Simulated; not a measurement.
Molecular dynamics of InH2BrO2 (part 1 of 2)

The run: molecular dynamics of InH2BrO2, SMILES [OH][In]([OH])[Br]. Method and program: MP2/STO-3G, RHF.

The geometry comes from this level: PBE0-D4/def2-TZVP. Figures and captions count atoms from 1; the log counts them from 0 in places.

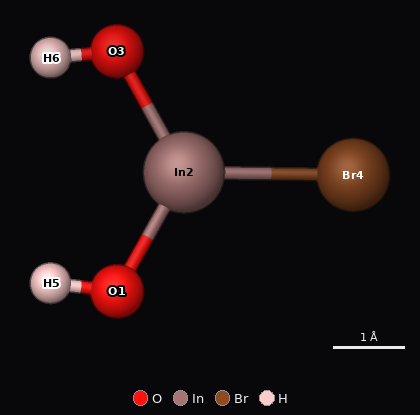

**Figure 1.** The starting structure (ball-and-stick view, seen on its broad side; atoms are numbered from 1 in the order of the input). Sticks mark near contacts. Bond lengths as drawn: Br–In 2.43 Å, H–O 0.96 Å and In–O 1.97 Å.

The input
```yaml
basis:
  gaussian: {orbitals: STO-3G}
crystal:
  periodic: [false, false, false]
  atoms:
    - {symbol: O, position_ang: [-1.068600, 1.306100, -0.506800]}
    - {symbol: In, position_ang: [-0.267700, -0.465000, -0.164100]}
    - {symbol: O, position_ang: [1.485600, -0.660700, 0.721100]}
    - {symbol: Br, position_ang: [-1.472500, -2.458000, -0.850400]}
    - {symbol: H, position_ang: [-0.513800, 2.030700, -0.206100]}
    - {symbol: H, position_ang: [1.879000, 0.182700, 0.960000]}
correlation: {method: mp2}
md:
  timestep: 1 fs
  n_steps: 30
  ensemble: nve_milne
  temperature: 100
  initial_velocities: maxwell_boltzmann
  seed: 462
```

Hardware: 1 thread of Intel Xeon @ 2.50GHz (Skylake/Cascade Lake), 189 GiB of memory available, shared host.

Launch command:
```bash
dft run molecule.yaml --threads 1 --pin off --max-ram 2610MiB --events-out events.jsonl --progress --plain --runs-dir runs
```

Log
```
Functional definition: HF
  name "HF"
  exchange = exact_x
  correlation = 0
these checks for a lower state are left out or cut short: cluster_reference
739 factors; integrals over basis functions are off by at most 1.4e-5 eV
mean field evaluation 1: about -227931.9623 eV, gradient 3.0e1 eV
mean field evaluation 2: about -227932.0144 eV, gradient 3.0e1 eV
mean field evaluation 4: about -227935.6521 eV, gradient 1.5e0 eV
mean field evaluation 8: about -227935.6618 eV, gradient 4.0e-4 eV
mean field -227935.66175848 eV, -8376.4810692834 hartree, gradient 1.2e-6 eV, S^2 0.000000; 0 other end points of the search recorded, 0 dependent functions left out
29 core orbitals not correlated: weight in the atoms' cores, before any rotation towards them, 1.000 or more for the frozen orbitals, at most 0.000 for the correlated occupied ones
reference -227935.66175848 eV, -8376.4810692834 hartree; 22, 22 occupied and 6, 6 virtual orbitals, 739 factors
second order -2.91144737 eV of doubles, -0.00000000 eV of singles
the calculation of the forces begins
md step     0: t =     0.00 fs  T =   100.0 K  F+E_penalty+E_count = -227938.57320585 eV  E_kin = 0.051704 eV  conserved = -227938.52150185 eV  (37 SCF iters)
these checks for a lower state are left out or cut short: starts, cluster_reference, orbital_swaps, neighbouring_geometries, increment
739 factors; integrals over basis functions are off by at most 1.4e-5 eV
mean field evaluation 16: about -227935.6873 eV, gradient 2.2e-4 eV
mean field -227935.68726919 eV, -8376.4820067850 hartree, gradient 1.5e-6 eV, S^2 0.000000; 0 other end points of the search recorded, 0 dependent functions left out
29 core orbitals not correlated: weight in the atoms' cores, before any rotation towards them, 1.000 or more for the frozen orbitals, at most 0.000 for the correlated occupied ones
reference -227935.68726919 eV, -8376.4820067850 hartree; 22, 22 occupied and 6, 6 virtual orbitals, 739 factors
second order -2.95271262 eV of doubles, -0.00000000 eV of singles
the calculation of the forces begins
md step     1: t =     1.00 fs  T =   204.5 K  F+E_penalty+E_count = -227938.63998182 eV  E_kin = 0.105757 eV  conserved = -227938.53422474 eV  (36 SCF iters)
[... from here on the SCF iterations and repeated set-up lines of each step are left out, up to the last step ...]
md step     2: t =     2.00 fs  T =   410.9 K  F+E_penalty+E_count = -227938.73382409 eV  E_kin = 0.212433 eV  conserved = -227938.52139118 eV  (35 SCF iters)
md step     3: t =     3.00 fs  T =   310.0 K  F+E_penalty+E_count = -227938.69492865 eV  E_kin = 0.160291 eV  conserved = -227938.53463753 eV  (35 SCF iters)
md step     4: t =     4.00 fs  T =   174.4 K  F+E_penalty+E_count = -227938.61060656 eV  E_kin = 0.090153 eV  conserved = -227938.52045344 eV  (35 SCF iters)
md step     5: t =     5.00 fs  T =   209.5 K  F+E_penalty+E_count = -227938.63070113 eV  E_kin = 0.108322 eV  conserved = -227938.52237888 eV  (35 SCF iters)
md step     6: t =     6.00 fs  T =   460.0 K  F+E_penalty+E_count = -227938.75592827 eV  E_kin = 0.237839 eV  conserved = -227938.51808908 eV  (35 SCF iters)
md step     7: t =     7.00 fs  T =   570.1 K  F+E_penalty+E_count = -227938.82921424 eV  E_kin = 0.294766 eV  conserved = -227938.53444782 eV  (35 SCF iters)
md step     8: t =     8.00 fs  T =   463.9 K  F+E_penalty+E_count = -227938.76678706 eV  E_kin = 0.239849 eV  conserved = -227938.52693836 eV  (35 SCF iters)
md step     9: t =     9.00 fs  T =   353.4 K  F+E_penalty+E_count = -227938.70483587 eV  E_kin = 0.182703 eV  conserved = -227938.52213335 eV  (35 SCF iters)
md step    10: t =    10.00 fs  T =   508.4 K  F+E_penalty+E_count = -227938.78528711 eV  E_kin = 0.262844 eV  conserved = -227938.52244273 eV  (34 SCF iters)
md step    11: t =    11.00 fs  T =   573.3 K  F+E_penalty+E_count = -227938.83015995 eV  E_kin = 0.296443 eV  conserved = -227938.53371675 eV  (34 SCF iters)
md step    12: t =    12.00 fs  T =   427.7 K  F+E_penalty+E_count = -227938.74641595 eV  E_kin = 0.221148 eV  conserved = -227938.52526754 eV  (34 SCF iters)
md step    13: t =    13.00 fs  T =   226.7 K  F+E_penalty+E_count = -227938.63559778 eV  E_kin = 0.117223 eV  conserved = -227938.51837440 eV  (35 SCF iters)
md step    14: t =    14.00 fs  T =   222.2 K  F+E_penalty+E_count = -227938.63702649 eV  E_kin = 0.114877 eV  conserved = -227938.52214967 eV  (37 SCF iters)
md step    15: t =    15.00 fs  T =   374.7 K  F+E_penalty+E_count = -227938.71935249 eV  E_kin = 0.193716 eV  conserved = -227938.52563602 eV  (36 SCF iters)
md step    16: t =    16.00 fs  T =   435.0 K  F+E_penalty+E_count = -227938.75831085 eV  E_kin = 0.224914 eV  conserved = -227938.53339652 eV  (35 SCF iters)
md step    17: t =    17.00 fs  T =   309.0 K  F+E_penalty+E_count = -227938.67547525 eV  E_kin = 0.159762 eV  conserved = -227938.51571289 eV  (34 SCF iters)
md step    18: t =    18.00 fs  T =   208.8 K  F+E_penalty+E_count = -227938.63555810 eV  E_kin = 0.107963 eV  conserved = -227938.52759540 eV  (35 SCF iters)
md step    19: t =    19.00 fs  T =   438.1 K  F+E_penalty+E_count = -227938.75215845 eV  E_kin = 0.226503 eV  conserved = -227938.52565583 eV  (35 SCF iters)
md step    20: t =    20.00 fs  T =   588.9 K  F+E_penalty+E_count = -227938.84530891 eV  E_kin = 0.304466 eV  conserved = -227938.54084293 eV  (35 SCF iters)
md step    21: t =    21.00 fs  T =   544.1 K  F+E_penalty+E_count = -227938.79776552 eV  E_kin = 0.281297 eV  conserved = -227938.51646804 eV  (59 SCF iters)
md step    22: t =    22.00 fs  T =   378.8 K  F+E_penalty+E_count = -227938.71450428 eV  E_kin = 0.195863 eV  conserved = -227938.51864108 eV  (35 SCF iters)
md step    23: t =    23.00 fs  T =   426.8 K  F+E_penalty+E_count = -227938.74323801 eV  E_kin = 0.220656 eV  conserved = -227938.52258163 eV  (35 SCF iters)
md step    24: t =    24.00 fs  T =   599.7 K  F+E_penalty+E_count = -227938.84648119 eV  E_kin = 0.310051 eV  conserved = -227938.53642983 eV  (34 SCF iters)
md step    25: t =    25.00 fs  T =   724.6 K  F+E_penalty+E_count = -227938.89942170 eV  E_kin = 0.374631 eV  conserved = -227938.52479075 eV  (34 SCF iters)
md step    26: t =    26.00 fs  T =   551.2 K  F+E_penalty+E_count = -227938.79467034 eV  E_kin = 0.284990 eV  conserved = -227938.50968071 eV  (34 SCF iters)
md step    27: t =    27.00 fs  T =   367.0 K  F+E_penalty+E_count = -227938.72610630 eV  E_kin = 0.189744 eV  conserved = -227938.53636253 eV  (33 SCF iters)
md step    28: t =    28.00 fs  T =   484.9 K  F+E_penalty+E_count = -227938.78416755 eV  E_kin = 0.250698 eV  conserved = -227938.53346913 eV  (35 SCF iters)
md step    29: t =    29.00 fs  T =   526.9 K  F+E_penalty+E_count = -227938.80827991 eV  E_kin = 0.272405 eV  conserved = -227938.53587477 eV  (35 SCF iters)
these checks for a lower state are left out or cut short: starts, cluster_reference, orbital_swaps, neighbouring_geometries, increment
739 factors; integrals over basis functions are off by at most 1.4e-5 eV
mean field -227935.57056033 eV, -8376.4777178132 hartree, gradient 2.1e-6 eV, S^2 0.000000; 0 other end points of the search recorded, 0 dependent functions left out
29 core orbitals not correlated: weight in the atoms' cores, before any rotation towards them, 1.000 or more for the frozen orbitals, at most 0.000 for the correlated occupied ones
reference -227935.57056033 eV, -8376.4777178132 hartree; 22, 22 occupied and 6, 6 virtual orbitals, 739 factors
second order -3.12617521 eV of doubles, -0.00000000 eV of singles
the calculation of the forces begins
these checks for a lower state are left out or cut short: cluster_reference
739 factors; integrals over basis functions are off by at most 1.4e-5 eV
mean field -227935.57056033 eV, -8376.4777178132 hartree, gradient 2.0e-6 eV, S^2 0.000000; 1 other end points of the search recorded, 0 dependent functions left out
29 core orbitals not correlated: weight in the atoms' cores, before any rotation towards them, 1.000 or more for the frozen orbitals, at most 0.000 for the correlated occupied ones
reference -227935.57056033 eV, -8376.4777178132 hartree; 22, 22 occupied and 6, 6 virtual orbitals, 739 factors
second order -3.12617522 eV of doubles, -0.00000000 eV of singles
the calculation of the forces begins
mean field evaluation 320: about -227935.5706 eV, gradient 2.0e-6 eV
md step    30: t =    30.00 fs  T =   360.1 K  F+E_penalty+E_count = -227938.69673554 eV  E_kin = 0.186201 eV  conserved = -227938.51053431 eV  (57 SCF iters)
```

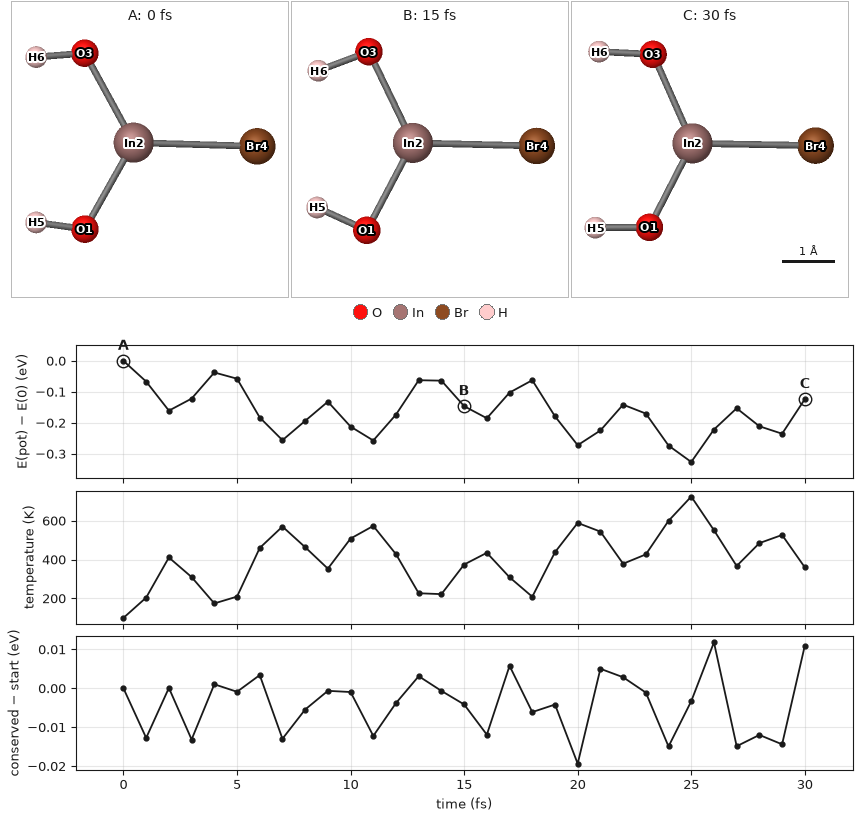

**Figure 2.** Frames of the molecular dynamics (ball-and-stick, seen at a tilt) above the curves, on which the letters mark them. The trajectory kept here has 31 frames over 30 fs. The temperature starts at 100 K, ranges from 100 to 725 K and averages 457 K over the second half. The potential energy ends 0.124 eV below its first value. The conserved quantity stays within 0.031 eV. After an unweighted best fit of the last frame on the first, the root-mean-square displacement is 0.09 Å.

```
Total energy: -227938.69673554 eV, -8376.5926026334 hartree
Atom 0 at    -1.096764     1.211042    -0.496233 Å, force     0.017950     2.048627    -0.075817 eV/Å
Atom 1 at    -0.264354    -0.444373    -0.170955 Å, force     0.188153     0.245768     0.045427 eV/Å
Atom 2 at     1.377771    -0.785047     0.690124 Å, force     1.792733     0.820228     0.813423 eV/Å
Atom 3 at    -1.450511    -2.442831    -0.835193 Å, force     0.066577     0.215781     0.061762 eV/Å
Atom 4 at    -0.553560     2.084784    -0.287248 Å, force    -0.579389    -2.023324    -0.182376 eV/Å
Atom 5 at     1.953059     0.059030     0.940415 Å, force    -1.486024    -1.307080    -0.662419 eV/Å
Dipole moment:     0.414649     0.694680     0.184624 e Å
Checks for a lower state left out: cluster_reference
```

Trajectory as extended XYZ (Å, eV, eV/Å), 31 frames, from step=0 to step=30
```
6
Properties=species:S:1:pos:R:3:forces:R:3 step=0 time_fs=0.0 energy=-227938.57321 temperature=100.0
O    -1.0686    1.3061   -0.5068   -2.0632  -3.5352  -1.1507
In   -0.2677   -0.4650   -0.1641    0.8125   1.3418   0.4624
O     1.4856   -0.6607    0.7211   -2.1595  -3.4479  -1.2528
Br   -1.4725   -2.4580   -0.8504    0.3002   0.4966   0.1711
H    -0.5138    2.0307   -0.2061    2.2699   2.0281   1.2036
H     1.8790    0.1827    0.9600    0.8401   3.1167   0.5663
6
Properties=species:S:1:pos:R:3:forces:R:3 step=1 time_fs=1.0 energy=-227938.63998 temperature=204.5
O    -1.0724    1.3081   -0.5071   -1.5255  -2.7773  -0.8364
In   -0.2678   -0.4646   -0.1645    0.8532   1.3523   0.4800
O     1.4866   -0.6649    0.7228   -1.8480  -2.7626  -1.0454
Br   -1.4722   -2.4582   -0.8502    0.3016   0.4978   0.1741
H    -0.5013    2.0400   -0.2072    1.7249   1.2788   0.8870
H     1.8954    0.1846    0.9628    0.4938   2.4109   0.3408
6
Properties=species:S:1:pos:R:3:forces:R:3 step=2 time_fs=2.0 energy=-227938.73382 temperature=410.9
O    -1.0770    1.3084   -0.5079   -0.3407  -1.1047  -0.2081
In   -0.2678   -0.4641   -0.1648    0.8505   1.3096   0.4728
O     1.4864   -0.6706    0.7239   -0.8739  -0.9750  -0.4798
Br   -1.4718   -2.4584   -0.8499    0.3001   0.4945   0.1754
H    -0.4731    2.0603   -0.2002    0.4912  -0.3100   0.2383
H     1.9160    0.2084    0.9686   -0.4272   0.5856  -0.1985
6
Properties=species:S:1:pos:R:3:forces:R:3 step=3 time_fs=3.0 energy=-227938.69493 temperature=310.0
O    -1.0818    1.3082   -0.5089    0.6901   0.2672   0.3070
In   -0.2677   -0.4636   -0.1651    0.8179   1.2355   0.4495
O     1.4858   -0.6769    0.7248   -0.0108   0.5691  -0.0039
Br   -1.4714   -2.4585   -0.8496    0.2973   0.4894   0.1757
H    -0.4408    2.0770   -0.1913   -0.5843  -1.5771  -0.2946
H     1.9320    0.2370    0.9722   -1.2102  -0.9840  -0.6337
6
Properties=species:S:1:pos:R:3:forces:R:3 step=4 time_fs=4.0 energy=-227938.61061 temperature=174.4
O    -1.0863    1.3080   -0.5096    1.3242   0.9918   0.6022
In   -0.2676   -0.4629   -0.1654    0.7662   1.1426   0.4176
O     1.4851   -0.6830    0.7256    0.4684   1.4743   0.2455
Br   -1.4710   -2.4586   -0.8493    0.2937   0.4837   0.1753
H    -0.4125    2.0806   -0.1844   -1.2352  -2.2050  -0.5948
H     1.9378    0.2585    0.9705   -1.6172  -1.8873  -0.8458
6
Properties=species:S:1:pos:R:3:forces:R:3 step=5 time_fs=5.0 energy=-227938.63070 temperature=209.5
O    -1.0900    1.3083   -0.5100    1.4511   0.9567   0.6424
In   -0.2674   -0.4621   -0.1656    0.7020   1.0336   0.3824
O     1.4847   -0.6882    0.7265    0.4536   1.5879   0.2248
Br   -1.4706   -2.4586   -0.8489    0.2899   0.4784   0.1745
H    -0.3961    2.0633   -0.1831   -1.3335  -2.0974  -0.6199
H     1.9281    0.2621    0.9607   -1.5633  -1.9591  -0.8043
6
Properties=species:S:1:pos:R:3:forces:R:3 step=6 time_fs=6.0 energy=-227938.75593 temperature=460.0
O    -1.0928    1.3093   -0.5101    1.0192   0.2022   0.4224
In   -0.2671   -0.4612   -0.1658    0.6233   0.9007   0.3441
O     1.4845   -0.6924    0.7276   -0.0376   0.8812  -0.0420
Br   -1.4701   -2.4585   -0.8486    0.2860   0.4734   0.1732
H    -0.3926    2.0255   -0.1880   -0.8276  -1.2885  -0.3652
H     1.9032    0.2464    0.9430   -1.0633  -1.1690  -0.5324
```

The run behind this (6 atoms in its input) needed 3.5 min of wall time on one thread of Intel Xeon at 2.5 GHz (Skylake/Cascade Lake). The machine was shared, and the program was a development build.
